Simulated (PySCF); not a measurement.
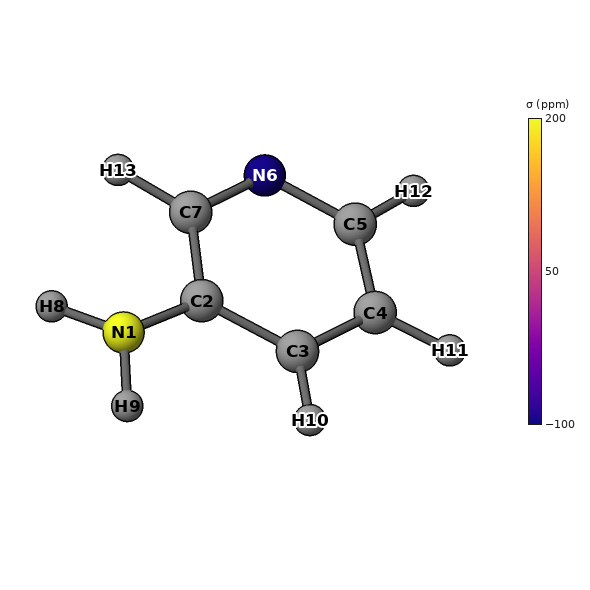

Atoms are coloured by their isotropic NMR shieldings (N only, the others grey). The geometry was computed by an optimisation with GFN2-xTB. No frequency run is at hand to confirm it as a minimum. Level of theory: GIAO PBE0/pcSseg-1 NMR shielding, non-relativistic, gas phase (PySCF 2.14.0).

List the isotropic NMR shieldings of the N atoms.

```csv
atom,σ (ppm)
N1,197.8
N6,−96.1
```

Cost: the PBE0/pcSseg-1 NMR shielding run behind this (13 atoms in its input) needed 15 s of wall time on one thread (processor not recorded).
